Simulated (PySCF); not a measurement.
```xyz
5
charge 0, multiplicity 1
Ti    0.0000    0.0000    0.0000
F     1.4163    0.0000    1.0014
F    -1.4163    0.0000    1.0014
F     0.0000    1.4163   -1.0014
F     0.0000   -1.4162   -1.0015
```

The geometry was computed by an optimisation with B3LYP/def2-SVP.

Describe the molecule in this file.

The molecule is TiF₄. This geometry has Td symmetry. Coordination: 1 Ti tetrahedral.

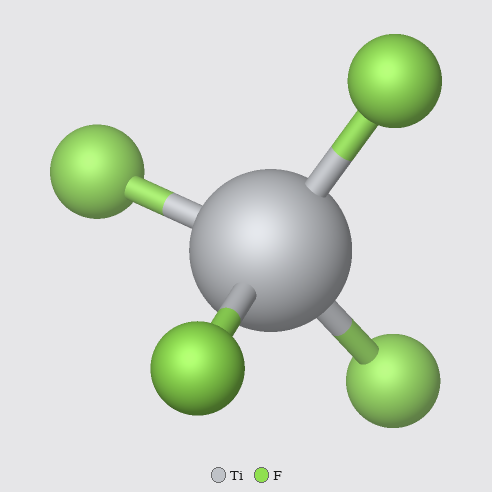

The search tried a few shapes and spins; others may lie lower.

The calculation behind this (5 atoms in its input) took 12 s of wall time on 4 threads (processor not recorded).
